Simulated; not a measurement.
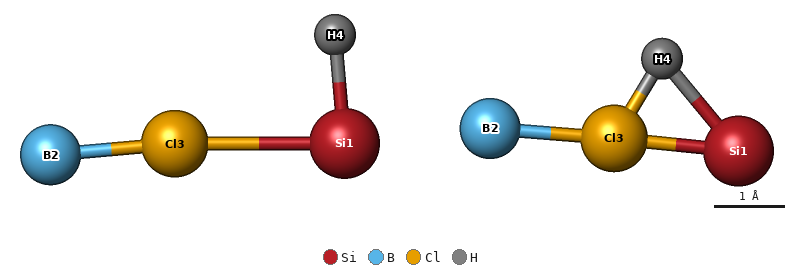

Two geometries of BSiHCl (charge −1), drawn at one scale. One is the start of a relaxation, the other its converged end. A ball-and-stick model, seen face on.

Level of theory: RKS PBE-D4/def2-SVPD. Settings: force threshold 0.03 eV/Å; at most 250 steps.

**Which geometry has the lower energy?**

The left one is the relaxed one. It is one of the separated reactants of a reaction. The largest move after the best rigid fit is that of H4, 1.10 Å. Largest moves by element: H 1.10 Å, B 0.68 Å, Cl 0.57 Å, Si 0.14 Å. Among the contacts that change: Cl3–H4 1.333 → 2.777 Å, Si1–Cl3 1.796 → 2.437 Å, Si1–H4 1.723 → 1.564 Å. Bonds break: Cl3–H4 (1.33 → 2.78 Å). Among the angles between lasting bonds that change: Cl3–Si1–H4 44.5° → 85.0°, Si1–Cl3–B2 178.8° → 175.0°. After 8 geometry steps the energy has fallen by 5.924 eV. Largest force component: 14 eV/Å at the start, 0.0095 eV/Å at the end.

The run behind this (4 atoms in its input) took 12 s of wall time on 2 threads of Arm Neoverse V1. Command: `dft run in.yaml --threads 2 --pin off --events-out ev --progress --plain --max-ram 4352MiB`. The host was shared with other jobs. The program was a development build.
